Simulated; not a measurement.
# Geometry relaxation, with input and output: CdF$_{2}$ (part 1 of 2)

- system: CdF$_{2}$ (slab, 3 atoms in the cell)
- method: DFT PBE+D3(BJ), scalar-relativistic, plane waves, PAW, no spin polarisation

It belongs to a series of runs on one base structure; here: sheet relaxed with its cell in the plane. Figures and captions count atoms from 1; the log counts them from 0 in places.

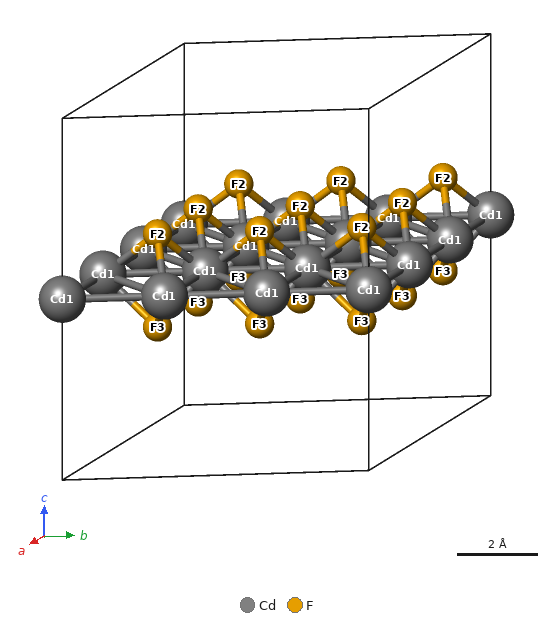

Fig. 1: The starting structure (ball-and-stick view of the 3 × 3 repeat of the cell, with the vacuum cut short, seen slightly off an axis; atoms are numbered from 1 in the order of the input). Near neighbours in the crystal (not all of them lie inside the picture): Cd has 6 Cd at 2.58 Å and 6 F at 1.92 Å; F has 3 Cd at 1.92 Å.

The input
```yaml
crystal:
  lattice:
    - [2.58457664, 0.0, 0.0]
    - [-1.29228832, 2.23830903, 0.0]
    - [0.0, 0.0, 22.4264567701]
  atoms:
    - { symbol: Cd, position: [0.0, 0.0, 0.5] }
    - { symbol: F, position: [0.33333333, 0.66666667, 0.5540980859] }
    - { symbol: F, position: [0.33333333, 0.66666667, 0.4459019141] }
basis:
  ecutwfc: 420
  fft_grid_basis: typed
kpoints:
  mp_grid: { grid: [15, 15, 1] }
hamiltonian:
  xc: pbe
  dispersion: d3bj
scf:
  occupations: { method: gaussian, width: 0.05 }
output:
  forces: true
  eigenvalues: true
  stress: true
efield:
  axis: 3
  dipole_correction: true
  ramp_width: 0.04
relax:
  adjacent_minimum: "off"
  f_tol: 0.02
  max_steps: 60
  cell: { fix: [c, alpha, beta], stress_tol: 0.05 }
```

Run on 1 thread of Arm Neoverse V1, 24 GiB of memory available, shared host.

Command:
```bash
dft run input.yaml --threads 1 --pin off --max-ram 2211MiB --backend cpu --events-out ev --progress --plain --runs-dir out
```

What the program printed
```
Engine: dft, aarch64-unknown-linux-gnu
Pseudopotentials: kind: paw
Pseudopotential: Cd, paw, valence charge 20, recommended cutoff 420 eV (normal), Cd.paw
Pseudopotential: F, paw, valence charge 7, recommended cutoff 420 eV (normal), F.paw
Functional definition: PBE
  parameter kappa = 0.804
  parameter beta = 0.06672455060314922
  exchange = pbe_x(kappa = kappa, mu = beta*pi^2/3)
  correlation = pbe_c(beta = beta)
Crystal: 3 atoms, lattice volume = 129.739 Å³
Basis set: ecut = 420 eV, 2601 PW (Γ), exchange–correlation on 36×36×300 points (8 copies of the dense FFT grid, shifted against one another)
Bands: 21, of which v1, the nominal top of the filled ones, is band 17 counted from 1 (16 counted from 0)
Symmetry: 6 space group operations
k-points: 27 of 225 (time reversal used)
Non-local potential: Cd, projectors of the file, l = 0: 3, l = 1: 2, l = 2: 2, l = 3: 1
Non-local potential: F, projectors of the file, l = 0: 2, l = 1: 2, l = 2: 1
PAW form: soft (Blöchl's): semilocal exchange-correlation on the pseudo side does not see the compensation charge
PAW one-centre angular grid: Cd, 590 points (default); XC on 64 Gauss nodes
PAW one-centre angular grid: F, 110 points (default); XC on 64 Gauss nodes
Initial density: superposition of atomic densities (neutral atoms: chi_scale 0, normalization atom), corrected by the library's trained network
Initial wavefunctions: pseudopotential atomic-orbital guess
Functional: x = pbe(κ = 0.804, μ = 0.2195149727645171), c = pbe(β = 0.06672455060314922)
SCF iter   1: F=—  HF=-9865.618831 eV  |F-HF|=—  |Δ(HF+E_count)|=         —  Δρ=5.32e-3  dr2=2.90e-2  ethr=1.77e-3  p=-0.000 e·Å  D=-3.20e-14 V/Å  ΔV_dip=0.00 eV  dr2_dipole=8.21e-11  V_vac-E_F(+/−)=5.97/5.97 eV  ⟨swp⟩=8.8  Hψ=3595  notcnv=0
efield: sawtooth ramp at fractional position 0.9800 (placed from the atoms, in the widest stretch of the axis that holds none; the zero of the levels goes with the place), width 0.0400; the density the first Hamiltonian is built on has a dipole p = -0.000 e·Å; the dipole correction subtracts the counter field D = -3.20e-14 V/Å, which shifts the + side's vacuum level by +0.00 eV against the − side's; the planar-averaged density in the ramp window peaks in size at 2.4e-6 e/Å³
preconditioner: auto → none  [insulator: Δε(μ)=3.936 eV  Ē_g=18.540 eV  σ=0.050 eV  W_gap=1.00  n_scr=14 (ndim 8)  ℏωp=16.6 eV  f_vac=0.774  D(μ)=0.00/eV (n_scr^D=0)  ε∞_Penn≈1.8]
SCF iter   2: F=—  HF=-9865.607984 eV  |F-HF|=—  |Δ(HF+E_count)|=   1.08e-2  Δρ=2.02e-3  dr2=3.76e-3  ethr=8.52e-5  p=0.000 e·Å  D=7.57e-6 V/Å  ΔV_dip=-0.00 eV  dr2_dipole=4.05e-13  V_vac-E_F(+/−)=6.29/6.29 eV  ⟨swp⟩=4.2  Hψ=1693  notcnv=0
SCF iter   3: F=—  HF=-9865.607078 eV  |F-HF|=—  |Δ(HF+E_count)|=   9.06e-4  Δρ=8.40e-4  dr2=8.18e-4  ethr=1.11e-5  p=0.000 e·Å  D=7.00e-6 V/Å  ΔV_dip=-0.00 eV  dr2_dipole=1.90e-10  V_vac-E_F(+/−)=6.51/6.51 eV  ⟨swp⟩=3.5  Hψ=1140  notcnv=0
SCF iter   4: F=—  HF=-9865.607095 eV  |F-HF|=—  |Δ(HF+E_count)|=   1.67e-5  Δρ=3.81e-4  dr2=1.40e-4  ethr=2.41e-6  p=-0.000 e·Å  D=-1.21e-5 V/Å  ΔV_dip=0.00 eV  dr2_dipole=8.17e-10  V_vac-E_F(+/−)=6.69/6.69 eV  ⟨swp⟩=4.1  Hψ=1422  notcnv=0
SCF iter   5: F=—  HF=-9865.607074 eV  |F-HF|=—  |Δ(HF+E_count)|=   2.03e-5  Δρ=4.10e-5  dr2=1.21e-6  ethr=4.11e-7  p=0.000 e·Å  D=5.89e-6 V/Å  ΔV_dip=-0.00 eV  dr2_dipole=2.42e-10  V_vac-E_F(+/−)=6.71/6.71 eV  ⟨swp⟩=3.7  Hψ=1355  notcnv=0
SCF iter   6: F=—  HF=-9865.607210 eV  |F-HF|=—  |Δ(HF+E_count)|=   1.36e-4  Δρ=9.62e-6  dr2=2.33e-7  ethr=2.94e-10  p=-0.000 e·Å  D=-2.30e-5 V/Å  ΔV_dip=0.00 eV  dr2_dipole=3.27e-9  V_vac-E_F(+/−)=6.71/6.71 eV  ⟨swp⟩=14.4  Hψ=3937  notcnv=0
iter 7 did not close the SCF: its close was put off until two iterations running show no level that it waits for move by more than its bar (scf_convergence_deferred on its scf_iter line)
SCF iter   7: F=-9865.607210 eV  HF=-9865.607210 eV  |F-HF|=2.89e-8  |Δ(HF+E_count)|=   7.39e-8  Δρ=5.17e-6  dr2=3.66e-8  ethr=2.94e-10  p=0.000 e·Å  D=2.14e-5 V/Å  ΔV_dip=-0.00 eV  dr2_dipole=2.83e-9  V_vac-E_F(+/−)=6.71/6.71 eV  ⟨swp⟩=8.8  Hψ=2985  notcnv=0
SCF iter   8: F=-9865.607210 eV  HF=-9865.607210 eV  |F-HF|=3.01e-8  |Δ(HF+E_count)|=   1.52e-9  Δρ=4.14e-6  dr2=3.11e-8  ethr=1.08e-10  p=-0.000 e·Å  D=-2.25e-5 V/Å  ΔV_dip=0.00 eV  dr2_dipole=3.16e-9  V_vac-E_F(+/−)=6.71/6.71 eV  ⟨swp⟩=3.7  Hψ=2504  notcnv=0
SCF 1 converged in 8 iterations: F = -9865.607210 eV  dr2 = 3.11e-8
  greatest PAW one-centre occupation: 1.002 electrons in one spin orbital (limit 2), on the Cd atom at site 0 (counted from 0), in its partial waves of l = 1
relax step   1: F+E_penalty+E_count = -9865.60721010 eV  Δ(F+E_penalty+E_count) = +0.000e0 eV  max|allowed force component| = 9.279e0 eV/Å  Δτ_max = 0.0000 Å  P = +32.582 GPa  Ω = 129.739 Å³  fix = [c, alpha, beta]  reactions: c +27.806 GPa  (8 SCF iters, dr2 threshold 1.00e-7 eV, accepted)
Crystal: 3 atoms, lattice volume = 142.687 Å³
Basis set: ecut = 420 eV, 2817 PW (Γ), exchange–correlation on 36×36×300 points (8 copies of the dense FFT grid, shifted against one another)
Initial density: handed on by an earlier stage of this run
Initial wavefunctions: those handed on with the density
iter 1 solved again at ethr=9.11e-4 eV; its pass at ethr=3.10e-3 eV (dr2=3.10e-1 eV) is discarded
SCF iter   1: F=—  HF=-9869.253261 eV  |F-HF|=—  |Δ(HF+E_count)|=         —  Δρ=1.89e-2  dr2=3.09e-1  ethr=9.11e-4  p=-0.000 e·Å  D=-2.25e-5 V/Å  ΔV_dip=0.00 eV  dr2_dipole=5.43e-9  V_vac-E_F(+/−)=7.03/7.03 eV  ⟨swp⟩=1.0  Hψ=3925  notcnv=0
efield: sawtooth ramp at fractional position 0.9800 (handed on by an earlier solve), width 0.0400; the density the first Hamiltonian is built on has a dipole p = -0.000 e·Å; the dipole correction subtracts the counter field D = -2.25e-5 V/Å, which shifts the + side's vacuum level by +0.00 eV against the − side's; the planar-averaged density in the ramp window peaks in size at 2.3e-6 e/Å³
preconditioner: auto → none  [insulator: Δε(μ)=3.513 eV  Ē_g=17.028 eV  σ=0.050 eV  W_gap=1.00  n_scr=14 (ndim 8)  ℏωp=15.9 eV  f_vac=0.773  D(μ)=0.00/eV (n_scr^D=0)  ε∞_Penn≈1.9]
SCF iter   2: F=—  HF=-9869.133843 eV  |F-HF|=—  |Δ(HF+E_count)|=   1.19e-1  Δρ=4.52e-3  dr2=1.16e-2  ethr=9.10e-4  p=0.000 e·Å  D=3.62e-5 V/Å  ΔV_dip=-0.00 eV  dr2_dipole=9.09e-9  V_vac-E_F(+/−)=8.05/8.06 eV  ⟨swp⟩=3.9  Hψ=1211  notcnv=0
SCF iter   3: F=—  HF=-9869.131443 eV  |F-HF|=—  |Δ(HF+E_count)|=   2.40e-3  Δρ=1.65e-3  dr2=2.24e-3  ethr=3.41e-5  p=-0.000 e·Å  D=-3.74e-5 V/Å  ΔV_dip=0.00 eV  dr2_dipole=1.42e-8  V_vac-E_F(+/−)=8.03/8.03 eV  ⟨swp⟩=3.2  Hψ=1211  notcnv=0
SCF iter   4: F=—  HF=-9869.131296 eV  |F-HF|=—  |Δ(HF+E_count)|=   1.47e-4  Δρ=6.93e-4  dr2=2.26e-4  ethr=6.59e-6  p=0.000 e·Å  D=3.84e-5 V/Å  ΔV_dip=-0.00 eV  dr2_dipole=1.16e-8  V_vac-E_F(+/−)=7.98/7.98 eV  ⟨swp⟩=2.7  Hψ=1057  notcnv=0
SCF iter   5: F=—  HF=-9869.131490 eV  |F-HF|=—  |Δ(HF+E_count)|=   1.94e-4  Δρ=3.35e-4  dr2=4.90e-5  ethr=6.64e-7  p=-0.000 e·Å  D=-6.57e-5 V/Å  ΔV_dip=0.00 eV  dr2_dipole=4.19e-8  V_vac-E_F(+/−)=7.98/7.97 eV  ⟨swp⟩=2.6  Hψ=1146  notcnv=0
SCF iter   6: F=—  HF=-9869.131524 eV  |F-HF|=—  |Δ(HF+E_count)|=   3.41e-5  Δρ=9.81e-5  dr2=5.87e-6  ethr=1.44e-7  p=0.000 e·Å  D=1.47e-4 V/Å  ΔV_dip=-0.00 eV  dr2_dipole=1.91e-7  V_vac-E_F(+/−)=7.97/7.98 eV  ⟨swp⟩=2.0  Hψ=908  notcnv=0
SCF iter   7: F=—  HF=-9869.131529 eV  |F-HF|=—  |Δ(HF+E_count)|=   5.11e-6  Δρ=5.59e-5  dr2=6.14e-6  ethr=1.73e-8  p=-0.000 e·Å  D=-2.68e-4 V/Å  ΔV_dip=0.01 eV  dr2_dipole=6.62e-7  V_vac-E_F(+/−)=7.98/7.97 eV  ⟨swp⟩=2.9  Hψ=1056  notcnv=0
iter 8 did not close the SCF: its close was put off until two iterations running show no level that it waits for move by more than its bar (scf_convergence_deferred on its scf_iter line)
SCF iter   8: F=-9869.131528 eV  HF=-9869.131528 eV  |F-HF|=1.73e-8  |Δ(HF+E_count)|=   1.18e-6  Δρ=7.21e-6  dr2=3.65e-8  ethr=8.82e-10  p=-0.000 e·Å  D=-1.11e-5 V/Å  ΔV_dip=0.00 eV  dr2_dipole=1.59e-9  V_vac-E_F(+/−)=7.97/7.97 eV  ⟨swp⟩=8.4  Hψ=3425  notcnv=0
SCF iter   9: F=-9869.131528 eV  HF=-9869.131528 eV  |F-HF|=3.60e-9  |Δ(HF+E_count)|=  7.60e-10  Δρ=2.34e-6  dr2=4.96e-9  ethr=1.07e-10  p=0.000 e·Å  D=3.15e-6 V/Å  ΔV_dip=-0.00 eV  dr2_dipole=2.36e-13  V_vac-E_F(+/−)=7.97/7.97 eV  ⟨swp⟩=3.0  Hψ=2244  notcnv=0
SCF 2 converged in 9 iterations: F = -9869.131528 eV  dr2 = 4.96e-9
  greatest PAW one-centre occupation: 1.001 electrons in one spin orbital (limit 2), on the Cd atom at site 0 (counted from 0), in its partial waves of l = 1
relax step   2: F+E_penalty+E_count = -9869.13152794 eV  Δ(F+E_penalty+E_count) = -3.524e0 eV  max|allowed force component| = 3.296e0 eV/Å  Δτ_max = 0.1289 Å  P = +14.140 GPa  Ω = 142.687 Å³  energy of the carried Pulay correction = -1.453e-2 eV  fix = [c, alpha, beta]  reactions: c +9.738 GPa  (9 SCF iters, dr2 threshold 3.00e-7 eV, accepted)
[... from here on the SCF iterations and repeated set-up lines of each step are left out, up to the last step ...]
SCF 3 converged in 7 iterations: F = -9870.294627 eV  dr2 = 7.27e-8
relax step   3: F+E_penalty+E_count = -9870.29462732 eV  Δ(F+E_penalty+E_count) = -1.163e0 eV  max|allowed force component| = 1.270e0 eV/Å  Δτ_max = 0.0326 Å  P = +6.310 GPa  Ω = 156.588 Å³  energy of the carried Pulay correction = -2.867e-2 eV  fix = [c, alpha, beta]  reactions: c +3.030 GPa  (7 SCF iters, dr2 threshold 3.00e-7 eV, accepted)
SCF 4 converged in 7 iterations: F = -9870.717272 eV  dr2 = 6.72e-8
relax step   4: F+E_penalty+E_count = -9870.71727161 eV  Δ(F+E_penalty+E_count) = -4.226e-1 eV  max|allowed force component| = 3.348e-1 eV/Å  Δτ_max = 0.0035 Å  P = +1.312 GPa  Ω = 170.872 Å³  energy of the carried Pulay correction = -4.185e-2 eV  fix = [c, alpha, beta]  reactions: c -0.217 GPa  (7 SCF iters, dr2 threshold 3.00e-7 eV, accepted)
SCF 5 converged in 7 iterations: F = -9870.746406 eV  dr2 = 2.63e-9
relax step   5: F+E_penalty+E_count = -9870.74640577 eV  Δ(F+E_penalty+E_count) = -2.913e-2 eV  max|allowed force component| = 6.609e-2 eV/Å  Δτ_max = 0.0026 Å  P = -0.438 GPa  Ω = 176.463 Å³  energy of the carried Pulay correction = -4.668e-2 eV  fix = [c, alpha, beta]  reactions: c -1.177 GPa  (7 SCF iters, dr2 threshold 3.00e-7 eV, accepted)
SCF 6 converged in 4 iterations: F = -9870.747302 eV  dr2 = 2.70e-7
relax step   6: F+E_penalty+E_count = -9870.74730176 eV  Δ(F+E_penalty+E_count) = -8.960e-4 eV  max|allowed force component| = 2.898e-2 eV/Å  Δτ_max = 0.0050 Å  P = -0.407 GPa  Ω = 176.052 Å³  energy of the carried Pulay correction = -4.633e-2 eV  fix = [c, alpha, beta]  reactions: c -1.246 GPa  (4 SCF iters, dr2 threshold 2.73e-7 eV, accepted)
SCF 7 converged in 5 iterations: F = -9870.747454 eV  dr2 = 1.32e-8
relax step   7: F+E_penalty+E_count = -9870.74745419 eV  Δ(F+E_penalty+E_count) = -1.524e-4 eV  max|allowed force component| = 3.412e-4 eV/Å  Δτ_max = 0.0029 Å  P = -0.439 GPa  Ω = 175.969 Å³  energy of the carried Pulay correction = -4.626e-2 eV  fix = [c, alpha, beta]  reactions: c -1.313 GPa  (5 SCF iters, dr2 threshold 5.25e-8 eV, accepted)
SCF 8 converged in 10 iterations: F = -9871.213851 eV  dr2 = 2.71e-11
relax step   8: F+E_penalty+E_count = -9871.21385144 eV  Δ(F+E_penalty+E_count) = -4.664e-1 eV  max|allowed force component| = 2.256e-2 eV/Å  Δτ_max = 0.0000 Å  P = +2.782 GPa  Ω = 175.969 Å³  fix = [c, alpha, beta]  reactions: c +0.055 GPa  stress off target by 4.14e0 GPa on what of the cell is left free  SCF on the basis re-selected at this cell (its energy is not comparable with the rows above)  (10 SCF iters)
SCF 9 converged in 6 iterations: F = -9871.489800 eV  dr2 = 8.53e-8
relax step   9: F+E_penalty+E_count = -9871.48979960 eV  Δ(F+E_penalty+E_count) = -2.759e-1 eV  max|allowed force component| = 3.176e-2 eV/Å  Δτ_max = 0.0550 Å  P = +1.364 GPa  Ω = 191.403 Å³  energy of the carried Pulay correction = -2.089e-2 eV  fix = [c, alpha, beta]  reactions: c -0.030 GPa  (6 SCF iters, dr2 threshold 3.00e-7 eV, accepted)
SCF 10 converged in 8 iterations: F = -9871.561425 eV  dr2 = 2.67e-8
relax step  10: F+E_penalty+E_count = -9871.56142464 eV  Δ(F+E_penalty+E_count) = -7.163e-2 eV  max|allowed force component| = 1.057e-1 eV/Å  Δτ_max = 0.0599 Å  P = +0.077 GPa  Ω = 207.074 Å³  energy of the carried Pulay correction = -5.223e-2 eV  fix = [c, alpha, beta]  reactions: c +0.072 GPa  (8 SCF iters, dr2 threshold 3.00e-7 eV, accepted)
SCF 11 converged in 7 iterations: F = -9871.562730 eV  dr2 = 2.74e-9
relax step  11: F+E_penalty+E_count = -9871.56273028 eV  Δ(F+E_penalty+E_count) = -1.306e-3 eV  max|allowed force component| = 2.420e-3 eV/Å  Δτ_max = 0.0097 Å  P = -0.031 GPa  Ω = 206.907 Å³  energy of the carried Pulay correction = -5.191e-2 eV  fix = [c, alpha, beta]  reactions: c -0.127 GPa  (7 SCF iters, dr2 threshold 3.00e-7 eV, accepted)
SCF 12 converged in 10 iterations: F = -9871.652137 eV  dr2 = 1.34e-12
relax step  12: F+E_penalty+E_count = -9871.65213673 eV  Δ(F+E_penalty+E_count) = -8.941e-2 eV  max|allowed force component| = 1.040e-2 eV/Å  Δτ_max = 0.0000 Å  P = +0.447 GPa  Ω = 206.907 Å³  fix = [c, alpha, beta]  reactions: c +0.019 GPa  stress off target by 6.61e-1 GPa on what of the cell is left free  SCF on the basis re-selected at this cell (its energy is not comparable with the rows above)  (10 SCF iters)
SCF 13 converged in 7 iterations: F = -9871.660957 eV  dr2 = 4.29e-8
relax step  13: F+E_penalty+E_count = -9871.66095732 eV  Δ(F+E_penalty+E_count) = -8.821e-3 eV  max|allowed force component| = 1.002e-2 eV/Å  Δτ_max = 0.0109 Å  P = +0.108 GPa  Ω = 212.134 Å³  energy of the carried Pulay correction = -4.593e-3 eV  fix = [c, alpha, beta]  reactions: c -0.011 GPa  (7 SCF iters, dr2 threshold 3.00e-7 eV, accepted)
SCF 14 converged in 8 iterations: F = -9871.659913 eV  dr2 = 7.71e-11
relax step  14: F+E_penalty+E_count = -9871.65991291 eV  Δ(F+E_penalty+E_count) = +1.044e-3 eV  max|allowed force component| = 1.966e-3 eV/Å  Δτ_max = 0.0055 Å  P = -0.004 GPa  Ω = 214.220 Å³  energy of the carried Pulay correction = -6.722e-3 eV  fix = [c, alpha, beta]  reactions: c +0.008 GPa  (8 SCF iters, dr2 threshold 6.99e-8 eV, accepted)
iter 1 solved again at ethr=1.66e-6 eV; its pass at ethr=3.10e-3 eV (dr2=5.65e-4 eV) is discarded
```

Timing: the run behind this (3 atoms in its input) needed 2.8 min of wall time on one thread of Arm Neoverse V1. The machine was shared, and the program was a development build.
